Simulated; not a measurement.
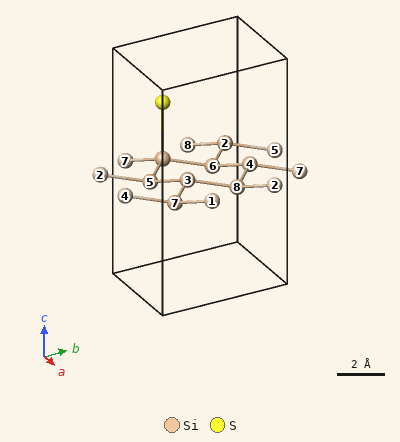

*The input geometry (ball-and-stick view of the cell of the calculation, with the vacuum cut short, seen slightly off an axis; neighbours outside the cell are drawn fainter; atoms are numbered from 1 in the order of the input). An atom can appear more than once, as a periodic image.*

# Run report: Si₈S, single-point calculation (part 1 of 2)

Si₈S (slab, 9 atoms in the cell), computed with DFT PBE+D3(BJ), scalar-relativistic, plane waves, PAW, PAW set soft_1, spin-polarised.

Figures and captions count atoms from 1; the log counts them from 0 in places.

Output
```
Engine: dft, aarch64-unknown-linux-gnu
Pseudopotentials: kind: paw
Pseudopotential: Si, paw, valence charge 4, recommended cutoff 420 eV (normal), [file]
Pseudopotential: S, paw, valence charge 6, recommended cutoff 420 eV (normal), [file]
Functional definition: PBE
  parameter kappa = 0.804
  parameter beta = 0.06672455060314922
  exchange = pbe_x(kappa = kappa, mu = beta*pi^2/3)
  correlation = pbe_c(beta = beta)
Crystal: 9 atoms, lattice volume = 911.298 Å³
Basis set: ecut = 420 eV, 17825 PW (Γ), exchange–correlation on 108×108×240 points (8 copies of the dense FFT grid, shifted against one another)
Bands: 29, of which v1, the nominal top of the filled ones, is band 19 counted from 1 (18 counted from 0)
Symmetry: 6 space group operations
k-points: 7 of 36 (time reversal used)
Non-local potential: Si, projectors of the file, l = 0: 2, l = 1: 2, l = 2: 1
Non-local potential: S, projectors of the file, l = 0: 2, l = 1: 2, l = 2: 1
PAW form: soft (Blöchl's): semilocal exchange-correlation on the pseudo side does not see the compensation charge
PAW one-centre angular grid: Si, 110 points (default); XC on 64 Gauss nodes
PAW one-centre angular grid: S, 110 points (default); XC on 64 Gauss nodes
Initial density: superposition of atomic densities (neutral atoms: chi_scale 0, normalization atom)
Starting moments: Σ|m| = 2 μB on 1 of 9 sites
Initial wavefunctions: pseudopotential atomic-orbital guess
Functional: x = pbe(κ = 0.804, μ = 0.2195149727645171), c = pbe(β = 0.06672455060314922)
SCF iter   1: F=—  HF=-5984.871781 eV  |F-HF|=—  |Δ(HF+E_count)|=         —  Δρ=1.44e-2 (↑1.09e-2 ↓1.44e-2)  dr2=5.99e0  dr2_m=4.20e-1  M=0.301 μB ∫|m|=0.765 μB  β_m=0.30  ethr=3.10e-3  p=0.000 e·Å  D=1.51e-9 V/Å  ΔV_dip=-0.00 eV  dr2_dipole=4.81e-1  V_vac-E_F(+/−)=6.21/6.21 eV  ⟨swp⟩=15.2  Hψ=3413  notcnv=0
efield: sawtooth ramp at fractional position 0.7887 (placed from the atoms, in the widest stretch of the axis that holds none; the zero of the levels goes with the place), width 0.0400; the density the first Hamiltonian is built on has a dipole p = 0.000 e·Å; the dipole correction subtracts the counter field D = 1.51e-9 V/Å, which shifts the + side's vacuum level by -0.00 eV against the − side's; the planar-averaged density in the ramp window peaks in size at 3.6e-8 e/Å³
preconditioner: auto → LDOS  [metal: Δε(μ)=0.011 eV  Ē_g=7.209 eV  σ=0.100 eV  W_gap=0.06  n_scr=50 (ndim 8)  ℏωp=7.5 eV  f_vac=0.637  D(μ)=4.95/eV (n_scr^D=10)]
spin=Collinear: LDOS preconditioning applied to the charge; magnetization (m = ρ↑ − ρ↓) channel mixes plain (no charge-response kernel on spin).
SCF iter   2: F=—  HF=-5984.456474 eV  |F-HF|=—  |Δ(HF+E_count)|=   4.15e-1  Δρ=1.15e-2 (↑7.29e-3 ↓1.15e-2)  dr2=4.43e0  dr2_m=2.71e-1  M=0.079 μB ∫|m|=0.600 μB  β_m=0.30  ethr=3.10e-3  p=-0.073 e·Å  D=-1.44e-2 V/Å  ΔV_dip=0.26 eV  dr2_dipole=5.33e-1  V_vac-E_F(+/−)=6.13/5.88 eV  ⟨swp⟩=2.6  Hψ=686  notcnv=0  defer=13  κ⁻¹=1.0e0(r=1)
preconditioner: auto → Resta (q_TF=auto, 1.607 Å⁻¹)  ε∞=2.1  [insulator: Δε(μ)=0.125 eV  Ē_g=7.354 eV  σ=0.100 eV  W_gap=0.62  n_scr=50 (ndim 8)  ℏωp=7.6 eV  f_vac=0.641  D(μ)=1.93/eV (n_scr^D=2)  ε∞_Penn≈2.1  vacuum switching on, ρ_ref=3.9e-3 e/Å³]
spin=Collinear: Resta preconditioning applied to the charge; magnetization (m = ρ↑ − ρ↓) channel mixes plain (no charge-response kernel on spin).
SCF iter   3: F=—  HF=-5984.820070 eV  |F-HF|=—  |Δ(HF+E_count)|=   3.64e-1  Δρ=9.79e-3 (↑6.01e-3 ↓9.79e-3)  dr2=1.13e1  dr2_m=7.67e-2  M=1.801 μB ∫|m|=1.875 μB  β_m=1.00  ethr=3.10e-3  p=-0.564 e·Å  D=-1.12e-1 V/Å  ΔV_dip=1.99 eV  dr2_dipole=2.01e0  V_vac-E_F(+/−)=6.28/4.29 eV  ⟨swp⟩=4.5  Hψ=910  notcnv=0  defer=13  κ⁻¹=1.6e-2(r=2)
SCF iter   4: F=—  HF=-5983.862546 eV  |F-HF|=—  |Δ(HF+E_count)|=   9.58e-1  Δρ=4.23e-3 (↑4.23e-3 ↓3.98e-3)  dr2=2.59e0  dr2_m=3.05e-3  M=1.796 μB ∫|m|=1.884 μB  β_m=0.30  ethr=3.10e-3  p=-0.338 e·Å  D=-6.71e-2 V/Å  ΔV_dip=1.19 eV  dr2_dipole=4.40e-1  V_vac-E_F(+/−)=5.81/4.62 eV  ⟨swp⟩=3.3  Hψ=828  notcnv=0  defer=39  κ⁻¹=1.0e-3(r=3)
SCF iter   5: F=—  HF=-5983.711096 eV  |F-HF|=—  |Δ(HF+E_count)|=   1.51e-1  Δρ=3.81e-3 (↑3.10e-3 ↓3.81e-3)  dr2=7.81e-2  dr2_m=9.25e-2  M=0.958 μB ∫|m|=1.117 μB  β_m=0.30  ethr=3.10e-3  p=-0.232 e·Å  D=-4.60e-2 V/Å  ΔV_dip=0.82 eV  dr2_dipole=1.00e-2  V_vac-E_F(+/−)=5.71/4.89 eV  ⟨swp⟩=1.0  Hψ=431  notcnv=0  defer=45  κ⁻¹=4.0e-4(r=4)
SCF iter   6: F=—  HF=-5983.780591 eV  |F-HF|=—  |Δ(HF+E_count)|=   6.95e-2  Δρ=3.14e-3 (↑2.42e-3 ↓3.14e-3)  dr2=4.01e-2  dr2_m=6.31e-2  M=0.827 μB ∫|m|=1.000 μB  β_m=0.30  ethr=2.06e-4  p=-0.272 e·Å  D=-5.40e-2 V/Å  ΔV_dip=0.96 eV  dr2_dipole=6.80e-3  V_vac-E_F(+/−)=5.74/4.79 eV  ⟨swp⟩=2.6  Hψ=726  notcnv=0  defer=46  κ⁻¹=1.0e-4(r=5)
SCF iter   7: F=—  HF=-5983.841760 eV  |F-HF|=—  |Δ(HF+E_count)|=   6.12e-2  Δρ=4.23e-3 (↑2.02e-3 ↓4.23e-3)  dr2=3.30e-1  dr2_m=7.68e-2  M=0.487 μB ∫|m|=0.750 μB  β_m=0.30  ethr=1.06e-4  p=-0.278 e·Å  D=-5.52e-2 V/Å  ΔV_dip=0.98 eV  dr2_dipole=5.82e-2  V_vac-E_F(+/−)=5.76/4.78 eV  ⟨swp⟩=1.3  Hψ=373  notcnv=0  defer=46  κ⁻¹=2.4e-5(r=6)
SCF iter   8: F=—  HF=-5983.874645 eV  |F-HF|=—  |Δ(HF+E_count)|=   3.29e-2  Δρ=3.40e-3 (↑1.60e-3 ↓3.40e-3)  dr2=2.39e-1  dr2_m=4.80e-2  M=0.405 μB ∫|m|=0.683 μB  β_m=0.30  ethr=1.06e-4  p=-0.306 e·Å  D=-6.08e-2 V/Å  ΔV_dip=1.08 eV  dr2_dipole=4.31e-2  V_vac-E_F(+/−)=5.80/4.72 eV  ⟨swp⟩=1.6  Hψ=455  notcnv=0  defer=46  κ⁻¹=2.0e-6(r=7)
SCF iter   9: F=—  HF=-5983.911248 eV  |F-HF|=—  |Δ(HF+E_count)|=   3.66e-2  Δρ=3.67e-3 (↑1.38e-3 ↓3.67e-3)  dr2=4.34e-1  dr2_m=4.40e-2  M=0.229 μB ∫|m|=0.561 μB  β_m=0.30  ethr=1.06e-4  p=-0.310 e·Å  D=-6.16e-2 V/Å  ΔV_dip=1.09 eV  dr2_dipole=7.66e-2  V_vac-E_F(+/−)=5.83/4.73 eV  ⟨swp⟩=1.0  Hψ=415  notcnv=0  defer=46  κ⁻¹=5.1e-7(r=8)
SCF iter  10: F=—  HF=-5983.942637 eV  |F-HF|=—  |Δ(HF+E_count)|=   3.14e-2  Δρ=3.68e-3 (↑1.21e-3 ↓3.68e-3)  dr2=5.87e-1  dr2_m=3.49e-2  M=0.118 μB ∫|m|=0.466 μB  β_m=0.30  ethr=1.06e-4  p=-0.313 e·Å  D=-6.21e-2 V/Å  ΔV_dip=1.10 eV  dr2_dipole=1.03e-1  V_vac-E_F(+/−)=5.85/4.75 eV  ⟨swp⟩=1.0  Hψ=371  notcnv=0  defer=46  κ⁻¹=5.9e-8(r=8)
SCF iter  11: F=—  HF=-5983.984681 eV  |F-HF|=—  |Δ(HF+E_count)|=   4.20e-2  Δρ=3.87e-3 (↑1.29e-3 ↓3.87e-3)  dr2=8.56e-1  dr2_m=2.74e-2  M=0.042 μB ∫|m|=0.370 μB  β_m=0.30  ethr=1.06e-4  p=-0.308 e·Å  D=-6.12e-2 V/Å  ΔV_dip=1.09 eV  dr2_dipole=1.45e-1  V_vac-E_F(+/−)=5.86/4.78 eV  ⟨swp⟩=1.1  Hψ=406  notcnv=0  defer=47  κ⁻¹=2.9e-7(r=8)
SCF iter  12: F=—  HF=-5984.068476 eV  |F-HF|=—  |Δ(HF+E_count)|=   8.38e-2  Δρ=4.36e-3 (↑1.81e-3 ↓4.36e-3)  dr2=1.43e0  dr2_m=2.09e-2  M=0.006 μB ∫|m|=0.269 μB  β_m=0.30  ethr=1.06e-4  p=-0.285 e·Å  D=-5.66e-2 V/Å  ΔV_dip=1.01 eV  dr2_dipole=2.37e-1  V_vac-E_F(+/−)=5.85/4.84 eV  ⟨swp⟩=1.5  Hψ=474  notcnv=0  defer=47  κ⁻¹=3.2e-7(r=8)
SCF iter  13: F=—  HF=-5984.110311 eV  |F-HF|=—  |Δ(HF+E_count)|=   4.18e-2  Δρ=4.27e-3 (↑2.20e-3 ↓4.27e-3)  dr2=1.64e0  dr2_m=1.29e-2  M=0.002 μB ∫|m|=0.209 μB  β_m=0.30  ethr=1.06e-4  p=-0.275 e·Å  D=-5.46e-2 V/Å  ΔV_dip=0.97 eV  dr2_dipole=2.73e-1  V_vac-E_F(+/−)=5.85/4.88 eV  ⟨swp⟩=1.0  Hψ=394  notcnv=0  defer=47
Mixer restart at iter 13: flushing history
spin-set hold released at iteration 13 (site moments contracting): the magnetisation degrees of freedom join the quasi-Newton model from the next iteration; the mixer history was flushed
SCF iter  14: F=—  HF=-5984.275318 eV  |F-HF|=—  |Δ(HF+E_count)|=   1.65e-1  Δρ=7.32e-3 (↑3.78e-3 ↓7.32e-3)  dr2=6.25e0  dr2_m=3.62e-2  M=0.769 μB ∫|m|=0.827 μB  β_m=1.16  ethr=1.06e-4  p=-0.554 e·Å  D=-1.10e-1 V/Å  ΔV_dip=1.96 eV  dr2_dipole=1.13e0  V_vac-E_F(+/−)=6.05/4.09 eV  ⟨swp⟩=4.4  Hψ=1021  notcnv=0  defer=45  κ⁻¹=1.0e0(r=1)
density mixer auto → broyden: no gap read (density of states about μ 0.78 of a free-electron gas's, 50 screened modes)
SCF iter  15: F=—  HF=-5983.950586 eV  |F-HF|=—  |Δ(HF+E_count)|=   3.25e-1  Δρ=2.07e-3 (↑1.13e-3 ↓2.07e-3)  dr2=2.67e-1  dr2_m=4.85e-3  M=0.038 μB ∫|m|=0.248 μB  β_m=1.10  ethr=1.06e-4  p=-0.362 e·Å  D=-7.19e-2 V/Å  ΔV_dip=1.28 eV  dr2_dipole=3.84e-2  V_vac-E_F(+/−)=5.95/4.68 eV  ⟨swp⟩=3.1  Hψ=987  notcnv=0  defer=42  κ⁻¹=8.5e-5(r=2)
SCF iter  16: F=—  HF=-5983.934488 eV  |F-HF|=—  |Δ(HF+E_count)|=   1.61e-2  Δρ=1.25e-3 (↑7.97e-4 ↓1.25e-3)  dr2=8.38e-2  dr2_m=1.79e-3  M=0.048 μB ∫|m|=0.258 μB  β_m=0.32  ethr=1.06e-4  p=-0.383 e·Å  D=-7.60e-2 V/Å  ΔV_dip=1.35 eV  dr2_dipole=1.06e-2  V_vac-E_F(+/−)=5.98/4.63 eV  ⟨swp⟩=1.2  Hψ=377  notcnv=0  defer=42  κ⁻¹=4.8e-5(r=3)
SCF iter  17: F=—  HF=-5983.927595 eV  |F-HF|=—  |Δ(HF+E_count)|=   6.89e-3  Δρ=4.24e-4 (↑3.72e-4 ↓4.24e-4)  dr2=1.95e-2  dr2_m=2.07e-4  M=0.016 μB ∫|m|=0.234 μB  β_m=0.33  ethr=1.06e-4  p=-0.415 e·Å  D=-8.24e-2 V/Å  ΔV_dip=1.46 eV  dr2_dipole=3.04e-3  V_vac-E_F(+/−)=6.02/4.56 eV  ⟨swp⟩=2.5  Hψ=631  notcnv=0  defer=42  κ⁻¹=4.3e-6(r=4)
SCF iter  18: F=—  HF=-5983.926719 eV  |F-HF|=—  |Δ(HF+E_count)|=   8.76e-4  Δρ=1.33e-4 (↑1.09e-4 ↓1.33e-4)  dr2=1.26e-3  dr2_m=6.01e-5  M=0.020 μB ∫|m|=0.220 μB  β_m=0.30  ethr=5.14e-5  p=-0.404 e·Å  D=-8.02e-2 V/Å  ΔV_dip=1.43 eV  dr2_dipole=2.07e-4  V_vac-E_F(+/−)=6.02/4.59 eV  ⟨swp⟩=1.1  Hψ=445  notcnv=0  defer=39  κ⁻¹=3.9e-6(r=5)
SCF iter  19: F=—  HF=-5983.926768 eV  |F-HF|=—  |Δ(HF+E_count)|=   4.90e-5  Δρ=5.98e-5 (↑5.98e-5 ↓5.38e-5)  dr2=5.64e-5  dr2_m=1.71e-5  M=0.026 μB ∫|m|=0.218 μB  β_m=0.56  ethr=3.32e-6  p=-0.407 e·Å  D=-8.08e-2 V/Å  ΔV_dip=1.44 eV  dr2_dipole=1.12e-7  V_vac-E_F(+/−)=6.02/4.58 eV  ⟨swp⟩=1.3  Hψ=380  notcnv=0  defer=39  κ⁻¹=1.2e-6(r=6)
SCF iter  20: F=—  HF=-5983.926905 eV  |F-HF|=—  |Δ(HF+E_count)|=   1.36e-4  Δρ=1.23e-4 (↑6.57e-5 ↓1.23e-4)  dr2=1.57e-3  dr2_m=8.49e-6  M=0.028 μB ∫|m|=0.206 μB  β_m=1.20  ethr=1.48e-7  p=-0.405 e·Å  D=-8.04e-2 V/Å  ΔV_dip=1.43 eV  dr2_dipole=2.49e-4  V_vac-E_F(+/−)=6.01/4.59 eV  ⟨swp⟩=2.2  Hψ=678  notcnv=0  defer=39  κ⁻¹=2.7e-7(r=7)
SCF iter  21: F=—  HF=-5983.926827 eV  |F-HF|=—  |Δ(HF+E_count)|=   7.72e-5  Δρ=3.44e-5 (↑3.44e-5 ↓1.75e-5)  dr2=8.67e-5  dr2_m=1.49e-6  M=0.030 μB ∫|m|=0.198 μB  β_m=1.20  ethr=1.48e-7  p=-0.408 e·Å  D=-8.11e-2 V/Å  ΔV_dip=1.44 eV  dr2_dipole=1.57e-5  V_vac-E_F(+/−)=6.02/4.58 eV  ⟨swp⟩=2.2  Hψ=632  notcnv=0  defer=39  κ⁻¹=8.2e-8(r=8)
SCF iter  22: F=—  HF=-5983.926842 eV  |F-HF|=—  |Δ(HF+E_count)|=   1.49e-5  Δρ=3.79e-5 (↑3.79e-5 ↓1.79e-5)  dr2=1.36e-4  dr2_m=9.79e-7  M=0.032 μB ∫|m|=0.188 μB  β_m=1.20  ethr=1.48e-7  p=-0.408 e·Å  D=-8.11e-2 V/Å  ΔV_dip=1.44 eV  dr2_dipole=2.28e-5  V_vac-E_F(+/−)=6.02/4.58 eV  ⟨swp⟩=2.4  Hψ=601  notcnv=0  defer=39  κ⁻¹=2.5e-8(r=8)
SCF iter  23: F=—  HF=-5983.926839 eV  |F-HF|=—  |Δ(HF+E_count)|=   2.76e-6  Δρ=2.31e-5 (↑2.31e-5 ↓7.68e-6)  dr2=1.36e-5  dr2_m=1.89e-6  M=0.032 μB ∫|m|=0.179 μB  β_m=1.20  ethr=1.48e-7  p=-0.408 e·Å  D=-8.10e-2 V/Å  ΔV_dip=1.44 eV  dr2_dipole=2.27e-6  V_vac-E_F(+/−)=6.02/4.58 eV  ⟨swp⟩=1.6  Hψ=480  notcnv=0  defer=39  κ⁻¹=2.4e-7(r=8)
SCF iter  24: F=—  HF=-5983.926848 eV  |F-HF|=—  |Δ(HF+E_count)|=   8.87e-6  Δρ=2.92e-5 (↑2.92e-5 ↓7.22e-6)  dr2=5.43e-5  dr2_m=1.18e-6  M=0.031 μB ∫|m|=0.174 μB  β_m=1.20  ethr=3.58e-8  p=-0.408 e·Å  D=-8.10e-2 V/Å  ΔV_dip=1.44 eV  dr2_dipole=9.05e-6  V_vac-E_F(+/−)=6.02/4.58 eV  ⟨swp⟩=1.6  Hψ=516  notcnv=0  defer=39  κ⁻¹=6.5e-8(r=8)
SCF iter  25: F=—  HF=-5983.926855 eV  |F-HF|=—  |Δ(HF+E_count)|=   6.68e-6  Δρ=1.37e-5 (↑9.95e-6 ↓1.37e-5)  dr2=9.52e-7  dr2_m=1.16e-6  M=0.028 μB ∫|m|=0.161 μB  β_m=1.20  ethr=3.58e-8  p=-0.408 e·Å  D=-8.09e-2 V/Å  ΔV_dip=1.44 eV  dr2_dipole=1.60e-7  V_vac-E_F(+/−)=6.02/4.58 eV  ⟨swp⟩=2.0  Hψ=631  notcnv=0  defer=39  κ⁻¹=9.1e-7(r=8)
SCF iter  26: F=—  HF=-5983.926876 eV  |F-HF|=—  |Δ(HF+E_count)|=   2.11e-5  Δρ=8.03e-6 (↑8.03e-6 ↓3.97e-6)  dr2=7.06e-7  dr2_m=2.83e-7  M=0.022 μB ∫|m|=0.122 μB  β_m=1.20  ethr=2.51e-9  p=-0.408 e·Å  D=-8.10e-2 V/Å  ΔV_dip=1.44 eV  dr2_dipole=1.00e-7  V_vac-E_F(+/−)=6.02/4.58 eV  ⟨swp⟩=4.4  Hψ=1196  notcnv=0  defer=39  κ⁻¹=3.6e-6(r=8)
SCF iter  27: F=—  HF=-5983.926883 eV  |F-HF|=—  |Δ(HF+E_count)|=   6.48e-6  Δρ=5.44e-6 (↑5.44e-6 ↓2.34e-6)  dr2=5.31e-7  dr2_m=1.05e-7  M=0.018 μB ∫|m|=0.097 μB  β_m=1.20  ethr=1.86e-9  p=-0.408 e·Å  D=-8.11e-2 V/Å  ΔV_dip=1.44 eV  dr2_dipole=7.39e-8  V_vac-E_F(+/−)=6.02/4.58 eV  ⟨swp⟩=4.1  Hψ=994  notcnv=0  defer=39  κ⁻¹=2.2e-6(r=8)
SCF iter  28: F=—  HF=-5983.926886 eV  |F-HF|=—  |Δ(HF+E_count)|=   3.64e-6  Δρ=2.48e-6 (↑2.48e-6 ↓1.11e-6)  dr2=1.85e-7  dr2_m=1.68e-8  M=0.011 μB ∫|m|=0.060 μB  β_m=1.20  ethr=1.40e-9  p=-0.408 e·Å  D=-8.11e-2 V/Å  ΔV_dip=1.44 eV  dr2_dipole=2.58e-8  V_vac-E_F(+/−)=6.02/4.58 eV  ⟨swp⟩=4.3  Hψ=1196  notcnv=0  defer=39  κ⁻¹=1.8e-6(r=8)
SCF iter  29: F=—  HF=-5983.926887 eV  |F-HF|=—  |Δ(HF+E_count)|=   8.11e-7  Δρ=1.37e-6 (↑1.37e-6 ↓5.30e-7)  dr2=1.06e-7  dr2_m=2.53e-9  M=0.008 μB ∫|m|=0.040 μB  β_m=1.20  ethr=2.63e-10  p=-0.409 e·Å  D=-8.11e-2 V/Å  ΔV_dip=1.44 eV  dr2_dipole=1.65e-8  V_vac-E_F(+/−)=6.02/4.58 eV  ⟨swp⟩=25.4  Hψ=5106  notcnv=0  κ⁻¹=1.3e-5(r=8)
SCF iter  30: F=—  HF=-5983.926887 eV  |F-HF|=—  |Δ(HF+E_count)|=   1.93e-7  Δρ=1.03e-6 (↑1.03e-6 ↓4.32e-7)  dr2=6.49e-8  dr2_m=1.37e-9  M=0.006 μB ∫|m|=0.033 μB  β_m=1.20  ethr=2.63e-10  p=-0.409 e·Å  D=-8.11e-2 V/Å  ΔV_dip=1.44 eV  dr2_dipole=1.04e-8  V_vac-E_F(+/−)=6.02/4.58 eV  ⟨swp⟩=14.6  Hψ=3700  notcnv=0  κ⁻¹=4.2e-6(r=8)
SCF iter  31: F=—  HF=-5983.926887 eV  |F-HF|=—  |Δ(HF+E_count)|=   2.00e-7  Δρ=9.88e-7 (↑9.88e-7 ↓5.69e-7)  dr2=8.54e-8  dr2_m=7.23e-10  M=0.004 μB ∫|m|=0.022 μB  β_m=1.20  ethr=1.71e-10  p=-0.409 e·Å  D=-8.11e-2 V/Å  ΔV_dip=1.44 eV  dr2_dipole=1.41e-8  V_vac-E_F(+/−)=6.02/4.58 eV  ⟨swp⟩=15.3  Hψ=3847  notcnv=0  κ⁻¹=1.0e-6(r=8)
SCF iter  32: F=—  HF=-5983.926888 eV  |F-HF|=—  |Δ(HF+E_count)|=   9.45e-8  Δρ=9.05e-7 (↑9.05e-7 ↓6.64e-7)  dr2=8.72e-8  dr2_m=2.74e-10  M=0.003 μB ∫|m|=0.013 μB  β_m=1.20  ethr=1.71e-10  p=-0.409 e·Å  D=-8.11e-2 V/Å  ΔV_dip=1.44 eV  dr2_dipole=1.41e-8  V_vac-E_F(+/−)=6.02/4.58 eV  ⟨swp⟩=14.9  Hψ=3769  notcnv=0  κ⁻¹=4.6e-7(r=8)
SCF iter  33: F=—  HF=-5983.926888 eV  |F-HF|=—  |Δ(HF+E_count)|=   2.58e-8  Δρ=6.65e-7 (↑6.65e-7 ↓5.29e-7)  dr2=4.83e-8  dr2_m=8.75e-11  M=0.002 μB ∫|m|=0.009 μB  β_m=1.20  ethr=1.71e-10  p=-0.409 e·Å  D=-8.11e-2 V/Å  ΔV_dip=1.44 eV  dr2_dipole=7.76e-9  V_vac-E_F(+/−)=6.02/4.58 eV  ⟨swp⟩=12.6  Hψ=3226  notcnv=0  κ⁻¹=6.5e-6(r=8)
SCF iter  34: F=-5983.926888 eV  HF=-5983.926888 eV  |F-HF|=1.52e-9  |Δ(HF+E_count)|=   1.18e-8  Δρ=9.11e-8 (↑9.11e-8 ↓8.71e-8)  dr2=6.71e-10  dr2_m=2.05e-11  M=0.001 μB ∫|m|=0.003 μB  ethr=1.27e-10  p=-0.409 e·Å  D=-8.11e-2 V/Å  ΔV_dip=1.44 eV  dr2_dipole=7.72e-11  V_vac-E_F(+/−)=6.02/4.58 eV  ⟨swp⟩=14.3  Hψ=3715  notcnv=0
SCF 1 converged in 34 iterations: F = -5983.926888 eV  dr2 = 6.71e-10
  greatest PAW one-centre occupation: 0.872 electrons in one spin orbital (limit 2), on the S atom at site 8 (counted from 0), in its partial waves of l = 0
```

Run time: the PBE+D3(BJ) single point behind this (9 atoms in its input) needed 2.1 min of wall time on one thread of Arm Neoverse V1, with a peak memory of 0.94 GiB. Command: `dft run input.yaml --threads 1 --pin off --max-ram 3072MiB --backend cpu --events-out ev --progress --plain --runs-dir out`. The host was shared with other jobs. The program was a development build.
